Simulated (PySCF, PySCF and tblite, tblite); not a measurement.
# nido-2,3-C2B4H8 (Me for H, site c on C) (C3H10B4): a path driven as a shift of bonds, and NMR exchange

How fast is a shift of bonds in nido-2,3-C2B4H8 (Me for H, site c on C) (C3H10B4), and when do the exchanging lines merge?

Computed with tblite 0.8.0 (tight binding) and PySCF 2.14.0 (DFT, with response routines of our own); each step states its level. Atoms count from 0 throughout.

## 1. The molecule as given

17 atoms, charge 0, multiplicity 1; geometry from: force field or distance geometry start.

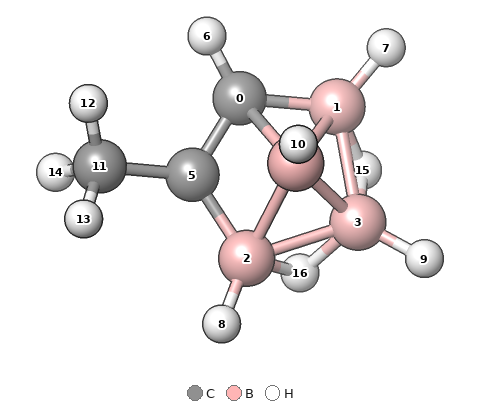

The starting geometry (carbon grey, boron pink, hydrogen white), atoms numbered.

## 2. GFN2-xTB relaxation, start minimum

Job settings and geometry (Å):

```
{"job": {"xc": "GFN2-xTB", "basis": "xTB", "kind": "relax"}, "charge": 0, "multiplicity": 1}
C     -0.983200    -0.675700     0.238400
B     -1.321900     0.457200     1.191100
B      0.773700     0.872600    -0.588800
B     -0.063900     1.713700     0.792800
B      0.432800     0.071500     0.998200
C      0.060000    -0.471100    -0.689400
H     -1.365000    -1.682300     0.349400
H     -2.007500     0.350300     2.141400
H      1.787000     1.124200    -1.117100
H      0.257000     2.665000     1.395900
H      1.152800    -0.532000     1.680900
C      0.569600    -1.642900    -1.483800
H      0.414000    -2.585500    -0.958100
H      1.637500    -1.531600    -1.707300
H      0.038100    -1.679900    -2.435200
H     -1.397800     1.640800     0.706400
H      0.009800     1.917900    -0.524400
```

Started as:

```sh
OMP_NUM_THREADS=1 python ens_run.py task.json out
```

The driver reads the study from task.json and runs its stages one after another.

The log of the run:

```text
step      E/eV     max force
  0    -446.23358    0.390
  1    -446.23946    0.134
  2    -446.24067    0.070
  3    -446.24172    0.060
  4    -446.24208    0.034
  5    -446.24222    0.032
  6    -446.24231    0.023
  7    -446.24238    0.021
  8    -446.24242    0.013
  9    -446.24244    0.012
 10    -446.24246    0.010
 11    -446.24247    0.009
 12    -446.24248    0.006
 13    -446.24248    0.004
 14    -446.24248    0.005
 15    -446.24249    0.004
 16    -446.24249    0.003
 17    -446.24249    0.004
 18    -446.24249    0.003
 19    -446.24249    0.003
```

Relaxing gained 0.009 eV and moved the atoms by 0.01 Å on average (rms).

## 3. Relaxed scan, to the middle

Job settings and geometry (Å):

```
{"job": {"xc": "GFN2-xTB", "basis": "xTB", "coordinate": [["d", [16, 3], 1], ["d", [8, 3], -1]], "kind": "drive"}, "charge": 0, "multiplicity": 1}
C     -0.992077    -0.670959     0.239806
B     -1.316601     0.454683     1.201430
B      0.766694     0.876334    -0.589830
B     -0.061673     1.706790     0.802582
B      0.433824     0.073257     0.992206
C      0.065411    -0.469269    -0.685756
H     -1.367614    -1.683026     0.352724
H     -2.013982     0.347824     2.137219
H      1.784538     1.127143    -1.115555
H      0.262181     2.666435     1.393621
H      1.154756    -0.530443     1.684895
C      0.572222    -1.639161    -1.484629
H      0.417546    -2.585772    -0.966122
H      1.632119    -1.530591    -1.705100
H      0.038212    -1.687725    -2.435455
H     -1.394130     1.640604     0.693875
H      0.011566     1.915917    -0.525822
```

The log of the run:

```text
point  coordinate     E/eV
  0     -1.236     -446.22417
  1     -1.085     -446.18425
  2     -0.928     -446.14900
  3     -0.775     -446.12113
  4     -0.627     -446.08635
  5     -0.480     -446.03586
  6     -0.335     -445.96473
  7     -0.191     -445.86918
  8     -0.048     -445.74692
```

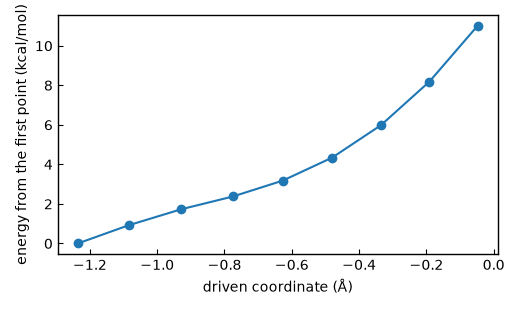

Energy along the scan.

## 4. Relaxed scan, from the middle, back

Job settings and geometry (Å):

```
{"job": {"xc": "GFN2-xTB", "basis": "xTB", "coordinate": [["d", [16, 3], 1], ["d", [8, 3], -1]], "kind": "drive"}, "charge": 0, "multiplicity": 1}
C     -1.016548    -0.662645     0.266106
B     -1.328828     0.484430     1.250993
B      0.580688     1.029891    -0.647808
B      0.033882     1.606246     1.060727
B      0.441084     0.038914     0.990451
C      0.049595    -0.473145    -0.626674
H     -1.427330    -1.663080     0.375644
H     -2.097736     0.361262     2.128978
H      1.719876     1.203418    -0.786791
H      0.373014     2.583920     1.601225
H      1.272831    -0.584748     1.523472
C      0.583090    -1.604508    -1.446654
H      0.414172    -2.575055    -0.976659
H      1.647801    -1.474333    -1.630589
H      0.079209    -1.608479    -2.414966
H     -1.274944     1.673125     0.771513
H     -0.102459     1.670555    -1.420166
```

The log of the run:

```text
point  coordinate     E/eV
  0     -0.233     -445.90055
  1     -0.375     -445.98759
  2     -0.518     -446.05165
  3     -0.662     -446.09649
  4     -0.808     -446.12761
  5     -0.959     -446.15548
  6     -1.113     -446.19214
  7     -1.260     -446.22891
```

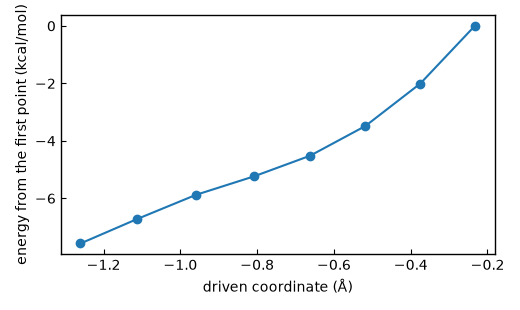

Energy along the scan.

## 5. Relaxed scan, from the middle, on

job is that of step 4.

The log of the run:

```text
point  coordinate     E/eV
  0      0.058     -445.63666
  1      0.254     -445.48010
  2      0.419     -445.41720
  3      0.581     -445.35380
  4      0.743     -445.28847
  5      0.905     -445.22195
  6      1.078     -445.16899
  7      1.227     -445.60905
```

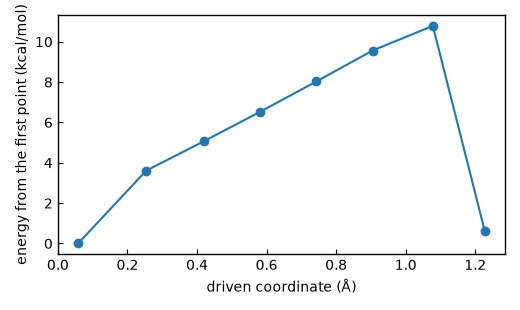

Energy along the scan.

## 6. Nudged elastic band, leg 1

Job settings and geometry (Å):

```
{"job": {"xc": "GFN2-xTB", "basis": "xTB", "kind": "neb"}, "charge": 0, "multiplicity": 1}
C     -0.998831    -0.670025     0.238268
B     -1.322253     0.451976     1.204373
B      0.763848     0.877494    -0.583384
B     -0.063487     1.703113     0.813126
B      0.427888     0.067779     0.995234
C      0.059850    -0.465987    -0.685531
H     -1.376213    -1.681853     0.346085
H     -2.021378     0.343294     2.138840
H      1.782856     1.127166    -1.107362
H      0.262028     2.659039     1.409269
H      1.146655    -0.541096     1.685431
C      0.564729    -1.633312    -1.489466
H      0.436626    -2.578843    -0.961765
H      1.617404    -1.510570    -1.735709
H      0.008645    -1.695664    -2.426793
H     -1.395980     1.640735     0.702321
H      0.012055     1.918916    -0.514338
```

The log of the run:

```text
image   E - E0 / eV
  0       0.0000
  1       0.3209
  2       0.7464
  3       1.0805
  4       0.7807
  5       0.4438
  6       0.0000
```

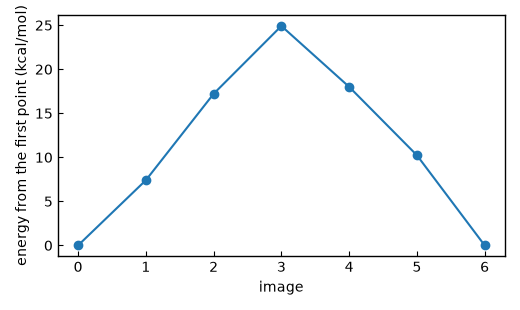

Energy along the band.

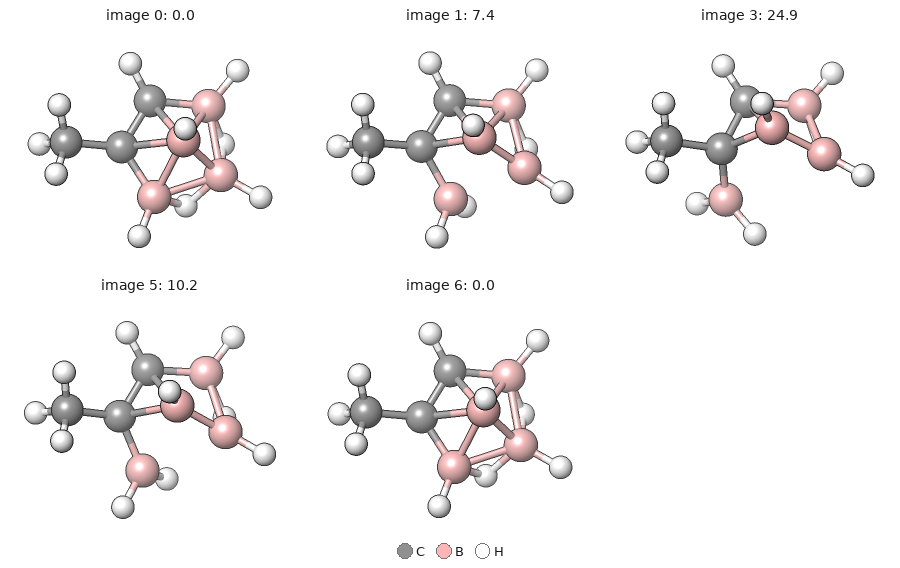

Images along the band, with energies in kcal/mol.

## 7. Saddle search, leg 1

Job settings and geometry (Å):

```
{"job": {"xc": "GFN2-xTB", "basis": "xTB", "kind": "saddle"}, "charge": 0, "multiplicity": 1}
C     -0.999059    -0.469041     0.246588
B     -1.310649     0.617664     1.238221
B      0.263634     1.020273    -1.428221
B      0.292079     1.289939     1.606670
B      0.500576    -0.209999     1.128912
C      0.210826    -0.267653    -0.541090
H     -1.480610    -1.438151     0.193546
H     -2.227233     0.678286     1.963494
H      0.867396     1.983622    -1.148739
H      0.741396     2.143769     2.265472
H      0.939205    -1.171005     1.644414
C      0.721084    -1.504355    -1.273654
H      0.580959    -2.401204    -0.673520
H      1.783447    -1.402966    -1.492044
H      0.197708    -1.633624    -2.221924
H     -0.766824     1.763038     0.942748
H     -0.313934     1.001406    -2.450872
```

The log of the run:

```text
step      E/eV     max force
  0    -445.16209   0.0209
  1    -445.16184   0.0428
  2    -445.16191   0.0032
lowest wavenumbers (cm-1): -300.6 141.1 170.8 182.3 226.2 285.6
```

Point group C1; 1 imaginary mode, 301i cm⁻¹, carried by H8, H16. Steps downhill from it reached both ends.

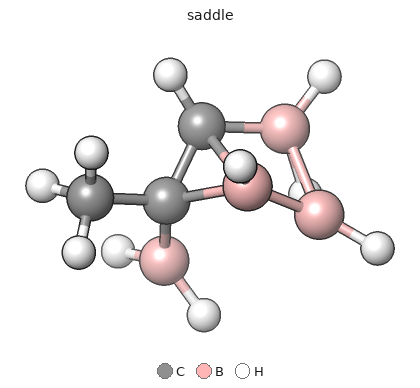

The saddle point.

## 8. DFT refinement, start: PBE0-D3(BJ)/def2-SVP

Job settings and geometry (Å):

```
{"job": {"xc": "PBE0", "basis": "def2-SVP", "kind": "refine"}, "charge": 0, "multiplicity": 1}
C     -0.992077    -0.670959     0.239806
B     -1.316601     0.454683     1.201430
B      0.766694     0.876334    -0.589830
B     -0.061673     1.706790     0.802582
B      0.433824     0.073257     0.992206
C      0.065411    -0.469269    -0.685756
H     -1.367614    -1.683026     0.352724
H     -2.013982     0.347824     2.137219
H      1.784538     1.127143    -1.115555
H      0.262181     2.666435     1.393621
H      1.154756    -0.530443     1.684895
C      0.572222    -1.639161    -1.484629
H      0.417546    -2.585772    -0.966122
H      1.632119    -1.530591    -1.705100
H      0.038212    -1.687725    -2.435455
H     -1.394130     1.640604     0.693875
H      0.011566     1.915917    -0.525822
```

The log of the run:

```text
step      E/eV     max force
  0     -5967.94400   1.2062
  1     -5968.11005   0.4127
  2     -5968.11890   0.3568
  3     -5968.12395   0.2139
  4     -5968.12573   0.1734
  5     -5968.12089   0.2619
  6     -5968.12803   0.0508
  7     -5968.12820   0.0241
  8     -5968.12825   0.0179
  9     -5968.12828   0.0030
```

It took 1.9 min on 1 thread of Arm Neoverse V2, shared host; peak memory 0.59 GiB.

Gain 0.184 eV; displacement 0.06 Å root mean square.

DFT refinement, saddle of leg 1: PBE0-D3(BJ)/def2-SVP:

Job settings and geometry (Å):

```
{"job": {"xc": "PBE0", "basis": "def2-SVP", "kind": "refine"}, "charge": 0, "multiplicity": 1}
C     -0.998862    -0.470628     0.248456
B     -1.316693     0.617730     1.236301
B      0.275536     1.018101    -1.434967
B      0.281805     1.291249     1.615335
B      0.506989    -0.201945     1.126054
C      0.206172    -0.266149    -0.541873
H     -1.471999    -1.444488     0.206830
H     -2.235037     0.677904     1.959321
H      0.931617     1.954495    -1.183437
H      0.711656     2.136686     2.297919
H      0.951657    -1.161282     1.639904
C      0.717315    -1.502175    -1.276310
H      0.596590    -2.395563    -0.666935
H      1.774207    -1.392143    -1.515481
H      0.176769    -1.643580    -2.213255
H     -0.771586     1.763209     0.939871
H     -0.336135     1.018580    -2.437731
```

The log of the run:

```text
step      E/eV     max force
  0     -5964.85651   1.6206
  1     -5965.11422   0.6755
  2     -5965.17355   0.2402
  3     -5965.19553   0.1909
  4     -5965.21326   0.1408
  5     -5965.22337   0.1899
  6     -5965.23080   0.2962
  7     -5965.23586   0.6439
  8     -5965.23754   0.0990
  9     -5965.24003   0.1171
 10     -5965.24447   0.4338
 11     -5965.24263   0.0779
 12     -5965.24268   0.1572
 13     -5965.24371   0.0658
 14     -5965.24477   0.0492
 15     -5965.24713   0.1148
 16     -5965.24538   0.0406
 17     -5965.24632   0.0895
 18     -5965.24571   0.0401
 19     -5965.24658   0.0577
 20     -5965.24645   0.0422
 21     -5965.24633   0.0472
 22     -5965.24619   0.0435
 23     -5965.24596   0.0453
 24     -5965.24583   0.0464
```

Run time: 5 min. Hardware: 1 thread of Arm Neoverse V2, shared host; peak memory 0.6 GiB.

**What went wrong.** The run ended before it met its thresholds. Numbers from the part that failed are no properties of the molecule.

(Continued in part 2 of 2.)
